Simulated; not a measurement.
**Geometry relaxation, with input and output: Ir**

The run: geometry relaxation of Ir (P6₃/mmc, 6 atoms in the cell). Method and program: DFT, PBE, plane waves, PAW (unnamed code).

The structure was built on a prototype by a generator; it need not be a known phase.

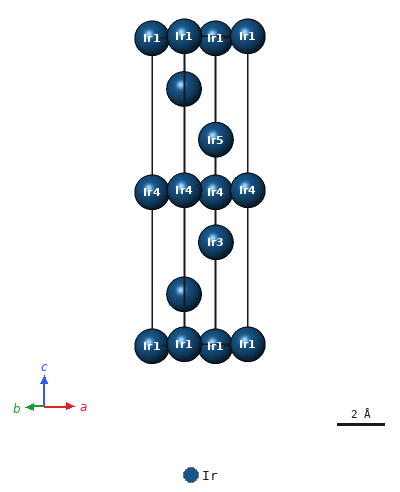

*The input geometry (spheres-only view of the cell of the calculation, seen at an oblique angle; atoms are numbered from 1 in the order of the input).*

Input file
```yaml
crystal:
  lattice:
    - [2.7480528853, 0.0, 0.0]
    - [-1.3740264427, 2.3798836096, 0.0]
    - [0.0, 0.0, 13.3601997578]
  atoms:
    - { symbol: Ir, position: [0.0, 0.0, 0.0] }
    - { symbol: Ir, position: [0.3333333333, 0.6666666667, 0.1666666667] }
    - { symbol: Ir, position: [0.6666666667, 0.3333333333, 0.3333333333] }
    - { symbol: Ir, position: [0.0, 0.0, 0.5] }
    - { symbol: Ir, position: [0.6666666667, 0.3333333333, 0.6666666667] }
    - { symbol: Ir, position: [0.3333333333, 0.6666666667, 0.8333333333] }
  symmetry: { detect: false }
kpoints:
  mp_grid: { grid: [18, 18, 4] }
hamiltonian:
  xc: pbe
  pseudopotentials: { kind: paw, source: jth }
scf:
  occupations: { method: gaussian, width: 0.1 }
output:
  forces: true
  eigenvalues: true
  stress: true
relax:
  adjacent_minimum: "off"
  f_tol: 0.01
  max_steps: 45
  cell: { stress_tol: 0.05 }
```

Machine: 1 thread of Intel Xeon (Sapphire Rapids), 128 GiB of memory available, shared host.

Launch command:
```bash
dft run input.yaml --threads 1 --pin off --max-ram 2560MiB --backend cpu --events-out ev --progress --plain --runs-dir out
```

The program's output
```
Warning: [file] the checks of this Ir dataset prove no rule for summing its radial tables, as where they were carried onto another mesh than they were made on, and Gregory's rule is taken, under which a leading mesh point left out moves its sums only by what lay on the interval it spanned. That does not make them correct, and they differ from Quantum ESPRESSO's on this file; a re-export a fraction of a mesh step off can move them. hamiltonian.pseudopotentials.radial_quadrature: simpson_from_first_knot sums it by `pw.x`'s rule; on a PAW file no value gives `pw.x`'s numbers. What more to know: hamiltonian.pseudopotentials.radial_quadrature, in the input reference
the start keeps a symmetry that the run doesn't impose, so 6 atoms are moved at random by 1.00e-2 Å, to let the relaxation leave a saddle point. relax.escape_saddle: false keeps them in place
Engine: dft, x86_64-unknown-linux-gnu
Pseudopotentials: kind: paw
Pseudopotential: Ir, paw, valence charge 15, recommended cutoff 720 eV (normal), Ir.paw
Functional definition: PBE
  parameter kappa = 0.804
  parameter beta = 0.06672455060314922
  exchange = pbe_x(kappa = kappa, mu = beta*pi^2/3)
  correlation = pbe_c(beta = beta)
Error: memory limit exceeded: the `cold-start seed` phase needs 2.60 GiB against the run's memory maximum of 2.50 GiB; largest carriers: wavefunctions 2.01 GiB, unmodelled-tail allowance 0.28 GiB, plane-wave basis 0.15 GiB, reference plane-wave basis 0.14 GiB, ion tables 0.02 GiB; this run sums exchange and correlation above basis.xc_grid: 1 (its plan line states the level, which a resume's fixed deck keeps): xc box scratch, where this phase holds it, is freed by typing basis.xc_grid: 1 where that is served, the dense box, on which forces and the stress change with where the atoms sit on the grid; above 1 it holds sets of fields, each of the dense FFT grid's size, one where xc_sum_sets_ram_shed is told, and more where that grid is small for the threads, which a lower --threads can ease, or where more sets divide its points along the first axis more evenly among the threads; basis.xc_grid: 2 can take less where it holds more than four sets; beside a kernel that the sum folds it holds no such fields, which stand under nonlocal-correlation fold; on files that bring a core charge a lower level frees more under converged xc re-evaluation or converged xc re-evaluation excess, where this phase holds it, and far more under ion tables or, behind the SCF, source scf tables, which hold that charge on the exchange–correlation grid, the cube of the level in points for each point of the dense grid (where the key is left out runs that use forces, runs that use the stress, dielectric runs by a finite field, finite-displacement phonons, runs of phonons.displacement_patterns under a GGA or a meta-GGA, phonons by method: dfpt, dielectric runs by the response, runs on support functions, runs on PAW files under a meta-GGA or a hybrid on one, runs at kind: all_electron or under a hybrid on a GGA, runs under a text's formulas of a gradient, and runs on PAW files that evaluate rPW86 or Becke's exchange or LYP's correlation can take a finer level, which can go by the root key accuracy; a number is taken as typed; a frozen pass over a finer state takes that state's level too); a lower level also moves a phonon response's frequencies, a U that a linear-response series measures and a field's Born charges, by the response (dielectric, § Limitations, in the input reference) or by a finite field; with basis.ecutrho_ratio left out a phonons.method: dfpt run under a GGA can take a denser grid at level 1, and more memory; under checkpoint.post_process_only, output.atomic_orbital_hamiltonian's pass stands at its saved state's level: that level is lowered only in the run that saves the state, and a lower --threads takes less chiefly on a dense grid that is small for the threads; a later phase of this entry needs more than this one; wavefunction blocks cannot be spilled: the run varies the cell
with nothing else changed it takes a maximum of at least 2.61 GiB, with nothing to spare, and 2.87 GiB leaves up to a tenth: --max-ram 2.87GiB where that set the maximum, else more of the term that did, and with no share typed, where 2.87 GiB is over 0.88 of the host's memory or its container's limit, a share of 0.88 or more that holds the maximum too (--max-ram-frac F), where one does; The budget is ten elevenths of this run's memory maximum, which was set by `override`, `--max-ram`. Only more of that lifts it, as far as the next of its terms, where there is one: `probe`, the memory found free on the host or within its container's limit (plus what this process already holds); `hard-limit-fraction`, `--max-ram-frac`'s share of the host's memory or its container's limit, at most the whole. Or run on fewer --threads (every phase holds memory for each worker), or reduce the deck (k-points, bands, cutoff, basis.xc_grid; a resume cannot: its deck is fixed); --dry-run prints the memory plan (there is none under scf.eigensolver.kind: dense, nor of a phonons: deck that is refused for the q-mesh of its integrals; under relax.cell it leaves out what runs after the relaxation; the manual's page Python interface lists what else it leaves out, under The engine at run.memory_plan())
```

Outcome

- outcome: refused by the program
- space group (tolerance 0.01 Å): P6₃/mmc (194)

What went wrong

Settings chosen away from the usual ones: crystal.symmetry set to {"detect": false}; hamiltonian.pseudopotentials set to {"kind": "paw", "source": "jth"}; basis.ecutwfc removed. The program refused the input: “memory limit exceeded: the `cold-start seed` phase needs 2.60 GiB against the run's memory maximum of 2.50 GiB; largest carriers: wavefunctions 2.01 GiB, unmodelled-tail allowance 0.28 GiB, plane-wave basis 0.15 GiB, reference plane-wave basis 0.14 GiB, ion tables 0.02 GiB …”

Cost: the unnamed-code run behind this (6 atoms in its input) lasted 16 s of wall time on one thread of Intel Xeon Platinum 8488C (Sapphire Rapids). The machine was shared, and the unnamed code was a development build.
